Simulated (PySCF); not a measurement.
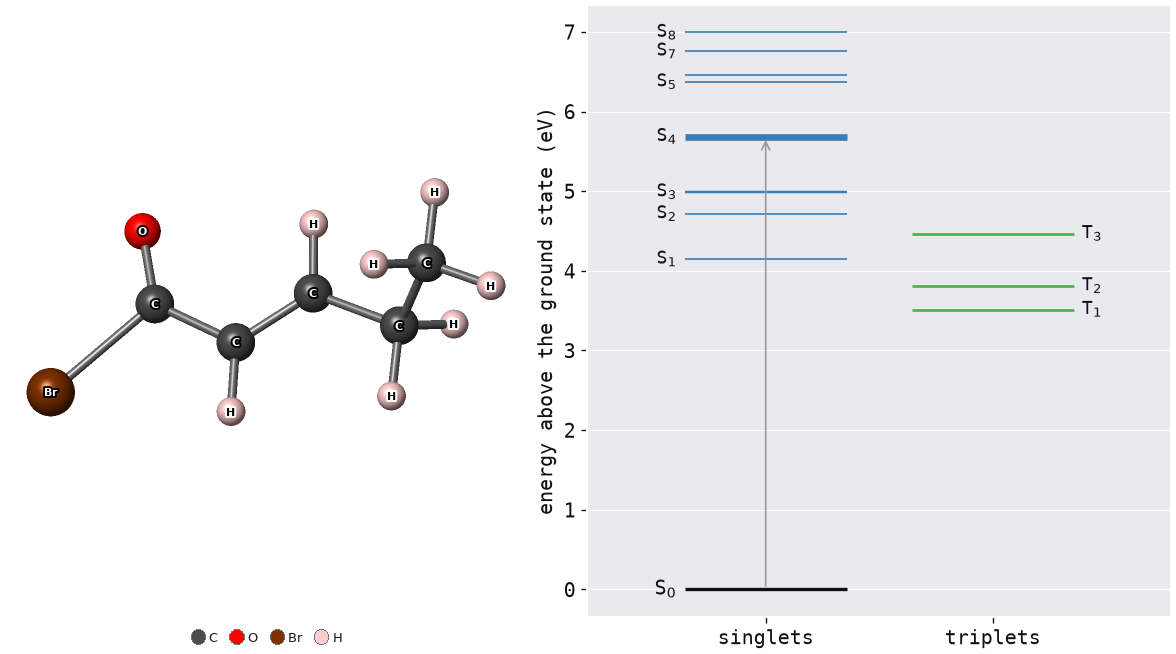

State diagram of C₅H₇BrO, SMILES CC/C=C/C(=O)Br. Vertical TDDFT excitations, PBE0/def2-SVPD with PySCF 2.14.0, at a GFN2-xTB geometry (no frequency check), gas phase. Triplets in the Tamm-Dancoff approximation; only the lowest 8 singlets and 3 triplets were computed. Thicker singlet lines are brighter; the arrow marks the brightest.

Q: What is the vertical gap between S1 and T1?

A: 0.64 eV: S1 at 4.15 eV, T1 at 3.51 eV.

Q: How many of the triplet levels drawn lie below S1?

A: 2 of 3 (T1 3.51 eV, T2 3.81 eV, T3 4.46 eV; S1 4.15 eV).

Q: What are the energy, strength and character of the state that the arrow marks?

A: S4 at 5.69 eV (218 nm), f = 0.516, mainly HOMO−3 → LUMO (79 %).

Note: the tight-binding geometry is rougher than a DFT one and adds to the error; spin-orbit coupling is left out, and with Br it can shift these levels and split any degenerate set; one conformer of a flexible molecule; core orbitals are frozen in the response.

The TDDFT PBE0/def2-SVPD run behind this (14 atoms in its input) took 33 s of wall time on one thread of Intel Xeon 6975P-C, with a peak memory of 0.86 GiB. The host was shared with other jobs.
